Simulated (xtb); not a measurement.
# Geometry relaxation, with input and output: GeF₄ (part 2 of 2)

Continued. System: GeF₄. Method: GFN-FF (xtb 6.7.1 later snapshot). 

Geometry of the input (Å):
```
F  -0.4283  0.0667  1.6030
Ge 0.0475  0.0386  -0.1567
F  1.3152  -1.1006  -0.1105
F  -1.3416  -0.4701  -0.8196
F  0.4234  1.5074  -0.4817
```

Output, continued
```
........................................................................
.............................. CYCLE    6 ..............................
........................................................................
     iter. time                 ...        0 min,  0.000 sec
 * total energy  :    -0.3276590 Eh     change       -0.4158655E-04 Eh
   gradient norm :     0.0046460 Eh/α   predicted    -0.2552402E-04 ( -38.62%)
   displ. norm   :     0.0318971 α      lambda       -0.9014503E-04
   maximum displ.:     0.0259164 α      in ANC's #3, #6, #5, ...

........................................................................
.............................. CYCLE    7 ..............................
........................................................................
     iter. time                 ...        0 min,  0.000 sec
 * total energy  :    -0.3277125 Eh     change       -0.5354610E-04 Eh
   gradient norm :     0.0031677 Eh/α   predicted    -0.4511702E-04 ( -15.74%)
   displ. norm   :     0.0074960 α      lambda       -0.1320959E-04
   maximum displ.:     0.0059670 α      in ANC's #6, #3, #8, ...

........................................................................
.............................. CYCLE    8 ..............................
........................................................................
     iter. time                 ...        0 min,  0.000 sec
 * total energy  :    -0.3277216 Eh     change       -0.9058920E-05 Eh
   gradient norm :     0.0020635 Eh/α   predicted    -0.6604119E-05 ( -27.10%)
   displ. norm   :     0.0048450 α      lambda       -0.6003664E-05
   maximum displ.:     0.0028634 α      in ANC's #6, #1, #4, ...

   *** GEOMETRY OPTIMIZATION CONVERGED AFTER 8 ITERATIONS ***

------------------------------------------------------------------------
 total energy gain   :        -0.0271229 Eh      -17.0199 kcal/mol
 total RMSD          :         0.2073112 a0        0.1097 Å
 total power (kW/mol):        -8.9013853 (step)********** (real)
------------------------------------------------------------------------

 ANCopt (total)                0 d,  0 h,  0 min,  0.001 sec
 optimizer setup                ...        0 min,  0.000 sec (  4.466%)
 model hessian                  ...        0 min,  0.000 sec (  7.520%)
 ANC generation                 ...        0 min,  0.000 sec (  8.074%)
 coordinate transformation      ...        0 min,  0.000 sec (  2.175%)
 single point calculation       ...        0 min,  0.000 sec ( 24.355%)
 optimization log               ...        0 min,  0.000 sec ( 16.674%)
 hessian update                 ...        0 min,  0.000 sec (  1.661%)
 rational function              ...        0 min,  0.000 sec ( 17.565%)

================
 final structure:
================
$coord
       -0.81256629475670        0.16673113467435        3.13936702918175      f
        0.00869507858318        0.01554212605946        0.01041622074250      ge
        2.45794803265941       -2.06431784724903       -0.35639619297465      f
       -2.53374212300408       -0.99704043740917       -1.71712982812934      f
        0.91031666426019        2.95818895950139       -1.01104278026026      f
$end

 Bond Distances (Angstroems)
 ---------------------------
F1-Ge2=1.7137        Ge2-F1=1.7137        Ge2-F3=1.7114        Ge2-F4=1.7126        Ge2-F5=1.7160        F3-Ge2=1.7114
F4-Ge2=1.7126        F5-Ge2=1.7160
 Ge F  Rav=1.7134 sigma=0.0017  Rmin=1.7114  Rmax=1.7160     4

 selected bond angles (degree)
 --------------------
F3-Ge2-F1=109.37               F4-Ge2-F1=109.34               F4-Ge2-F3=109.46               F5-Ge2-F1=109.42
F5-Ge2-F3=109.71               F5-Ge2-F4=109.52

 selected dihedral angles (degree)
 ---------------------------------

           -------------------------------------------------
          |                Final Singlepoint                |
           -------------------------------------------------
         :::::::::::::::::::::::::::::::::::::::::::::::::::::
         ::                     SUMMARY                     ::
         :::::::::::::::::::::::::::::::::::::::::::::::::::::
         :: total energy              -0.327721604468 Eh    ::
         :: gradient norm              0.002067732484 Eh/a0 ::
         ::.................................................::
         :: bond energy               -0.285369191324 Eh    ::
         :: angle energy               0.012087765660 Eh    ::
         :: torsion energy             0.000000000000 Eh    ::
         :: repulsion energy           0.024404239923 Eh    ::
         :: electrostat energy        -0.077590299345 Eh    ::
         :: dispersion energy         -0.001254119382 Eh    ::
         :: HB energy                  0.000000000000 Eh    ::
         :: XB energy                  0.000000000000 Eh    ::
         :: bonded atm energy          0.000000000000 Eh    ::
         :: external energy            0.000000000000 Eh    ::
         :: add. restraining           0.000000000000 Eh    ::
         :: total charge              -0.000000000000 e     ::
         :::::::::::::::::::::::::::::::::::::::::::::::::::::

           -------------------------------------------------
          |                Property Printout                |
           -------------------------------------------------

molecular dipole:
                 x           y           z       tot (Debye)
 q only:        0.002       0.002      -0.002       0.008
           -------------------------------------------------
          |                Geometry Summary                 |
           -------------------------------------------------

      molecular mass/u    :      148.6211628
   center of mass at/Å    :        0.0037338       0.0083188       0.0064004
  moments of inertia/u·Å² :        0.1484154E+03   0.1488679E+03   0.1489239E+03
rotational constants/cm⁻¹ :        0.1135841E+00   0.1132388E+00   0.1131963E+00

 * 4 selected distances

     #   Z          #   Z                                           value/Å
     1   9          2  32                                         1.7137225
     2  32          3   9                                         1.7113963 (min)
     2  32          4   9                                         1.7125836
     2  32          5   9                                         1.7159931 (max)

 * 1 distinct bonds (by element types)

   Z      Z             #   av. dist./Å        max./Å        min./Å
   9 F   32 Ge          4     1.7134239     1.7159931     1.7113963

optimized geometry written to: xtbopt.coord

           -------------------------------------------------
          | TOTAL ENERGY               -0.327721604468 Eh   |
          | GRADIENT NORM               0.002067732484 Eh/α |
           -------------------------------------------------
########################################################################
[WARNING] Runtime exception occurred
-1- gfnff_setup: Could not read topology file.
########################################################################

------------------------------------------------------------------------
------------------------------------------------------------------------
 total:
 *  cpu-time:     0 d,  0 h,  0 min,  0.004 sec
 * ratio c/w:     0.987 speedup
 SCF:
 *  cpu-time:     0 d,  0 h,  0 min,  0.000 sec
 * ratio c/w:     0.996 speedup
 ANC optimizer:
 *  cpu-time:     0 d,  0 h,  0 min,  0.002 sec
 * ratio c/w:     0.970 speedup
```

Standard error
```
normal termination of xtb
```

Trajectory as extended XYZ (Å, eV, eV/Å), 8 frames, from step=0 to step=7
```
5
Properties=species:S:1:pos:R:3 step=0 energy=-8.17971
F    -0.4283    0.0667    1.6030
Ge    0.0475    0.0386   -0.1567
F     1.3152   -1.1006   -0.1105
F    -1.3416   -0.4701   -0.8196
F     0.4234    1.5074   -0.4817
5
Properties=species:S:1:pos:R:3 step=1 energy=-8.55642
F    -0.4265    0.0787    1.5974
Ge    0.0396    0.0290   -0.1163
F     1.3192   -1.1085   -0.1265
F    -1.3525   -0.4895   -0.8373
F     0.4365    1.5322   -0.4828
5
Properties=species:S:1:pos:R:3 step=2 energy=-8.89055
F    -0.4232    0.0992    1.6020
Ge    0.0178    0.0118   -0.0198
F     1.3207   -1.1171   -0.1667
F    -1.3650   -0.5271   -0.8829
F     0.4659    1.5751   -0.4980
5
Properties=species:S:1:pos:R:3 step=3 energy=-8.90445
F    -0.4255    0.0989    1.6210
Ge    0.0152    0.0100   -0.0129
F     1.3172   -1.1135   -0.1742
F    -1.3612   -0.5298   -0.8926
F     0.4705    1.5762   -0.5068
5
Properties=species:S:1:pos:R:3 step=4 energy=-8.91492
F    -0.4289    0.0953    1.6526
Ge    0.0103    0.0075   -0.0025
F     1.3088   -1.1044   -0.1849
F    -1.3522   -0.5321   -0.9071
F     0.4782    1.5755   -0.5236
5
Properties=species:S:1:pos:R:3 step=5 energy=-8.91606
F    -0.4292    0.0931    1.6570
Ge    0.0088    0.0075   -0.0004
F     1.3061   -1.1009   -0.1861
F    -1.3490   -0.5313   -0.9084
F     0.4796    1.5735   -0.5275
5
Properties=species:S:1:pos:R:3 step=6 energy=-8.91751
F    -0.4297    0.0887    1.6616
Ge    0.0056    0.0079    0.0041
F     1.3011   -1.0938   -0.1879
F    -1.3423   -0.5286   -0.9091
F     0.4816    1.5677   -0.5342
5
Properties=species:S:1:pos:R:3 step=7 energy=-8.91776
F    -0.4300    0.0882    1.6613
Ge    0.0046    0.0082    0.0055
F     1.3007   -1.0924   -0.1886
F    -1.3408   -0.5276   -0.9087
F     0.4817    1.5654   -0.5350
```

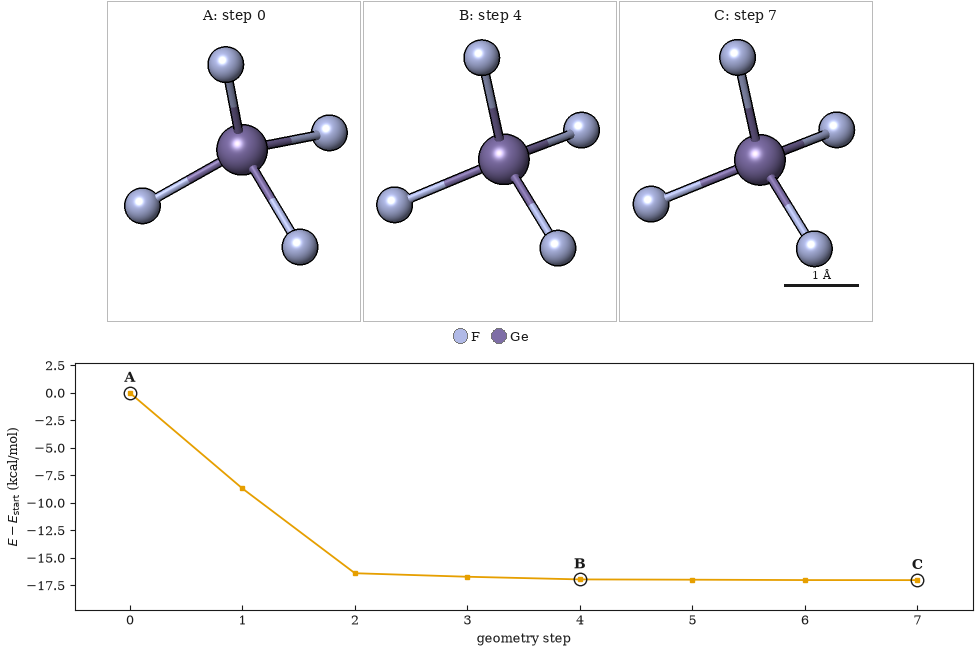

**Figure 1.** Frames of the relaxation (ball-and-stick view, seen at a tilt) above the curves, on which the letters mark them (steps are counted from 0).

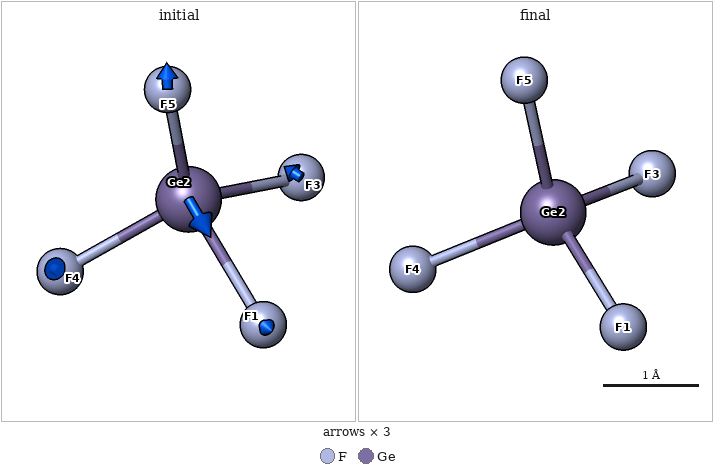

**Figure 2.** Before (left) and after (right) the relaxation, at one scale (ball-and-stick view, seen at a tilt). The blue arrows give the displacements, magnified 3 times. The largest move after the best rigid fit is that of Ge2, 0.17 Å. By element the largest moves are Ge 0.17 Å, F 0.11 Å. Distances before and after: Ge2–F5 1.551 → 1.716 Å, F1–Ge2 1.823 → 1.714 Å, Ge2–F4 1.621 → 1.713 Å, Ge2–F3 1.705 → 1.711 Å. Among the angles that change: F1–Ge2–F3 100.3° → 109.4°, F3–Ge2–F5 117.3° → 109.7°, F3–Ge2–F4 116.0° → 109.5°. Over 7 geometry steps the energy falls by 17.0 kcal/mol. (Atoms are counted from 1 in the order of the input.)

Summary

```json
{"quantity": "outcome", "value": "converged"}
{"quantity": "total energy", "value": "−0.327722 hartree"}
{"quantity": "dispersion energy", "value": "−0.001254 hartree"}
{"quantity": "dipole moment", "value": "0.01 D"}
{"quantity": "hardware", "value": "1 thread of Arm Neoverse V1, 24 GiB of memory available, shared host"}
{"quantity": "peak memory", "value": "0.073 GiB"}
```

Notes

Settings noted for this run: method = gfn-ff; task = optimise; opt_level = lax; x = {}; partner = base.
